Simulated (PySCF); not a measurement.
C6H10OSi (SMILES C=C[SiH2]OC1=CCC1)

Input

```
{"job": {"kind": "nmr", "xc": "PBE0", "basis": "pcSseg-1"}, "charge": 0, "multiplicity": 1}
C      4.069888     0.162690    -0.172271
C      2.829883    -0.082721     0.216080
Si     1.319176     0.327741    -0.814845
O      0.126107    -0.233759     0.147872
C     -1.196345    -0.250550    -0.018359
C     -2.219231    -0.715879     0.699192
C     -3.245345    -0.260991    -0.309043
C     -2.050960     0.279396    -1.137660
H      4.280700     0.622562    -1.124070
H      4.931056    -0.079736     0.431635
H      2.671742    -0.547755     1.181922
H      1.301753    -0.360194    -2.111439
H      1.158661     1.767493    -1.052127
H     -2.316293    -1.225147     1.638365
H     -3.936883     0.503050     0.042824
H     -3.807417    -1.059004    -0.791859
H     -2.025914     1.360189    -1.264780
H     -1.899338    -0.201068    -2.102614
```

Run with:

```sh
OMP_NUM_THREADS=1 python probes_run.py task.json out
```

Geometry: GFN2-xTB.

Level of theory: PySCF 2.14.0, PBE0/pcSseg-1, SCF density, gas phase, non-relativistic.

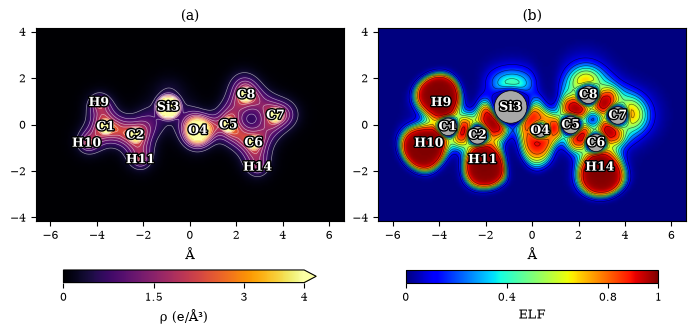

Figure 1. (a) electron density; (b) electron localisation function on the plane of atoms C2, C1 and H9. Grey discs cover the atomic cores in the ELF map.

Q: Describe what can be read from this map.

A: The plane passes through C, Si, O and H nuclei.
C–C (1.32 Å): ρ is about 2.3 e/Å³ halfway; the ELF peaks at about 0.90 between the atoms (a short, multiple covalent bond).
C–O (1.33 Å): the density is about 2.4 e/Å³ at the midpoint; the ELF peaks at about 0.90 between the atoms, as expected for a shared but strongly polarised pair.
Si–O (1.63 Å): the density is about 1.1 e/Å³ at the midpoint; the ELF peaks at about 0.85 between the atoms (a polar covalent bond).
C–Si (1.87 Å): the density is about 0.97 e/Å³ at the midpoint; the ELF peaks at about 0.95 between the atoms; localised, covalent bonding.
C–H (1.07 Å): ρ is about 2 e/Å³ halfway; the ELF climbs to about 1 towards the hydrogen, as it does in any bond to H: an ordinary covalent bond to hydrogen.
The ELF also peaks beside O4, away from the bonds: lone-pair regions.

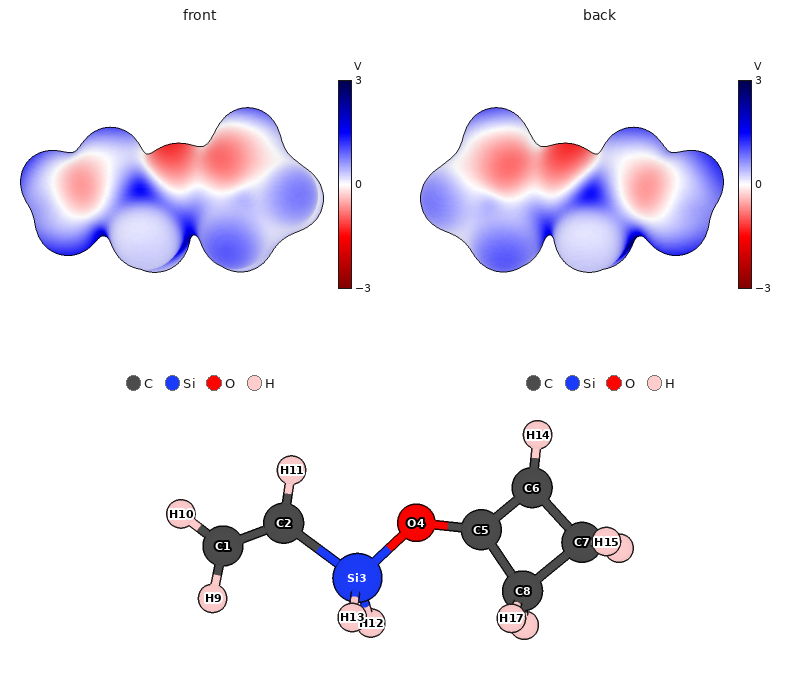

Figure 2. The electrostatic potential painted on the density surface at 0.004 e/bohr³, seen from the front and from behind; red is negative and blue positive. The bare structure is drawn below in the same view.

Q: Which sites attract a positive test charge, and which a negative one?

A: A positive charge is drawn to the negative regions and a negative charge to the positive ones. The most negative region (about −1.2 V, or −28 kcal/mol for a unit charge) lies over O4, the most positive (about +2.4 V, or +55 kcal/mol for a unit charge) over Si3. O4 is a likely acceptor of a hydrogen bond.

The PBE0/pcSseg-1 NMR shielding run behind this (18 atoms in its input) needed 37 s of wall time on one thread of Arm Neoverse V2, with a peak memory of 0.9 GiB. The host was shared with other jobs.
